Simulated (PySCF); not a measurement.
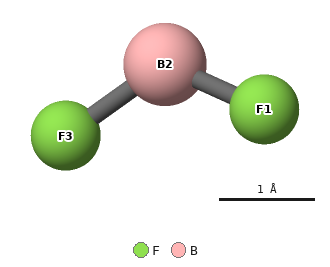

**Figure 1.** The structure (ball-and-stick view, seen at a tilt; atoms are numbered from 1 in the order of the input).

Property calculation of BF$_{2}$

The run: property calculation of BF$_{2}$, multiplicity 2, SMILES F[B]F. Method and program: SVWN5/cc-pVTZ, UKS (PySCF 2.14.0).

The run did not end well. The geometry comes from this level: PBE0-D4/def2-TZVP.

Input file (calc.py)
```python
from pyscf import gto, dft

mol = gto.M(
    atom='start.xyz',
    verbose=3,
    max_memory=40,
    spin=1,
    charge=0,
    basis='cc-pvtz',
)

calc0 = dft.UKS(mol)
calc0.xc = 'svwn'
calc0.max_cycle = 60
calc0.grids.level = 4
calc0.conv_tol = 1e-08
calc0.direct_scf_tol = 1e-05
calc0.kernel()

energy = calc0.e_tot
print('Final energy', energy)
dip = calc0.dip_moment()
pop, q = calc0.mulliken_pop()
quad = calc0.quad_moment()
```

File start.xyz
```
3
BF2
F      0.513100    -1.044300     0.160000
B      0.279000     0.240500     0.181300
F     -0.802900     0.738900    -0.354600
```

Machine: 1 thread of Arm Neoverse V2, 24 GiB of memory available, shared host.

Command:
```bash
OMP_NUM_THREADS=1 python calc.py
```

Output
```
WARN: HOMO -0.177245274446573 >= LUMO -0.177245274446573

SCF not converged.
SCF energy = -223.12006285458 after 60 cycles  <S^2> = 0.75151349  2S+1 = 2.0015129
Final energy -223.12006285458
Dipole moment(X, Y, Z, Debye):  0.08034,  0.07082,  0.05237
 ** Mulliken pop       alpha | beta **
pop of  0 F 1s        0.95956 | 0.95967
pop of  0 F 2s        0.52667 | 0.52247
pop of  0 F 3s        0.14437 | 0.14258
pop of  0 F 4s        0.28885 | 0.29742
pop of  0 F 2px       0.28095 | 0.27502
pop of  0 F 2py       0.25812 | 0.24355
pop of  0 F 2pz       0.27104 | 0.27008
pop of  0 F 3px       0.40388 | 0.39794
pop of  0 F 3py       0.37853 | 0.36358
pop of  0 F 3pz       0.39262 | 0.39244
pop of  0 F 4px       0.23346 | 0.23495
pop of  0 F 4py       0.17592 | 0.18852
pop of  0 F 4pz       0.23299 | 0.23672
pop of  0 F 3dxy      0.00012 | 0.00010
pop of  0 F 3dyz      0.00010 | 0.00008
pop of  0 F 3dz^2     0.00006 | 0.00006
pop of  0 F 3dxz      0.00000 | 0.00000
pop of  0 F 3dx2-y2    0.00017 | 0.00016
pop of  0 F 4dxy      0.00170 | 0.00133
pop of  0 F 4dyz      0.00147 | 0.00128
pop of  0 F 4dz^2     0.00053 | 0.00051
pop of  0 F 4dxz      0.00008 | 0.00007
pop of  0 F 4dx2-y2    0.00163 | 0.00151
pop of  0 F 4f-3      0.00006 | 0.00006
pop of  0 F 4f-2      0.00001 | 0.00001
pop of  0 F 4f-1      0.00003 | 0.00003
pop of  0 F 4f+0      0.00002 | 0.00002
pop of  0 F 4f+1      0.00001 | 0.00000
pop of  0 F 4f+2      0.00003 | 0.00003
pop of  0 F 4f+3      0.00007 | 0.00005
pop of  1 B 1s        0.95503 | 0.95617
pop of  1 B 2s        0.40645 | 0.21321
pop of  1 B 3s        0.11081 | 0.07971
pop of  1 B 4s        0.32684 | 0.00837
pop of  1 B 2px       0.14389 | 0.08304
pop of  1 B 2py       0.15981 | 0.10716
pop of  1 B 2pz       0.08708 | 0.05618
pop of  1 B 3px       0.16029 | 0.07160
pop of  1 B 3py       0.14570 | 0.07131
pop of  1 B 3pz       0.12556 | 0.07799
pop of  1 B 4px       0.03615 | 0.01950
pop of  1 B 4py       0.03080 | 0.01689
pop of  1 B 4pz       0.03118 | 0.02306
pop of  1 B 3dxy      0.01781 | 0.01420
pop of  1 B 3dyz      0.01002 | 0.00969
pop of  1 B 3dz^2     0.00764 | 0.00659
pop of  1 B 3dxz      0.00751 | 0.00743
pop of  1 B 3dx2-y2    0.01744 | 0.01786
pop of  1 B 4dxy      0.02683 | 0.01780
pop of  1 B 4dyz      0.01758 | 0.01524
pop of  1 B 4dz^2     0.00904 | 0.00791
pop of  1 B 4dxz      0.00860 | 0.00821
pop of  1 B 4dx2-y2    0.01866 | 0.01643
pop of  1 B 4f-3      0.00486 | 0.00478
pop of  1 B 4f-2      0.00193 | 0.00201
pop of  1 B 4f-1      0.00154 | 0.00161
pop of  1 B 4f+0      0.00206 | 0.00218
pop of  1 B 4f+1      0.00310 | 0.00329
pop of  1 B 4f+2      0.00487 | 0.00516
pop of  1 B 4f+3      0.00725 | 0.00774
pop of  2 F 1s        0.95960 | 0.95971
pop of  2 F 2s        0.52641 | 0.52221
pop of  2 F 3s        0.14425 | 0.14245
pop of  2 F 4s        0.29526 | 0.30358
pop of  2 F 2px       0.26304 | 0.24902
pop of  2 F 2py       0.28051 | 0.27607
pop of  2 F 2pz       0.26640 | 0.26337
pop of  2 F 3px       0.38404 | 0.36986
pop of  2 F 3py       0.40422 | 0.39961
pop of  2 F 3pz       0.38762 | 0.38531
pop of  2 F 4px       0.19182 | 0.20382
pop of  2 F 4py       0.22897 | 0.22830
pop of  2 F 4pz       0.22238 | 0.22881
pop of  2 F 3dxy      0.00012 | 0.00010
pop of  2 F 3dyz      0.00004 | 0.00004
pop of  2 F 3dz^2     0.00006 | 0.00005
pop of  2 F 3dxz      0.00012 | 0.00011
pop of  2 F 3dx2-y2    0.00010 | 0.00010
pop of  2 F 4dxy      0.00140 | 0.00119
pop of  2 F 4dyz      0.00053 | 0.00048
pop of  2 F 4dz^2     0.00074 | 0.00068
pop of  2 F 4dxz      0.00134 | 0.00121
pop of  2 F 4dx2-y2    0.00146 | 0.00122
pop of  2 F 4f-3      0.00005 | 0.00004
pop of  2 F 4f-2      0.00004 | 0.00003
pop of  2 F 4f-1      0.00001 | 0.00001
pop of  2 F 4f+0      0.00002 | 0.00002
pop of  2 F 4f+1      0.00004 | 0.00003
pop of  2 F 4f+2      0.00003 | 0.00003
pop of  2 F 4f+3      0.00005 | 0.00004
In total            12.00000 | 11.00000
 ** Mulliken atomic charges   ( Nelec_alpha | Nelec_beta ) **
charge of  0F =     -0.08328  (     4.55304      4.53023 )
charge of  1B =      0.18138  (     2.88632      1.93230 )
charge of  2F =     -0.09811  (     4.56064      4.53747 )
Traceless quadrupole moment (Debye*A):
```

What the run reported

- outcome: not converged
- total energy: −223.120063 hartree
- basis functions: 90
- ⟨S²⟩: 0.752
- dipole moment: 0.12 D
- wall time: 34 s
- peak memory: 0.12 GiB

Diagnosis

The run did not converge. Its last values are not results.
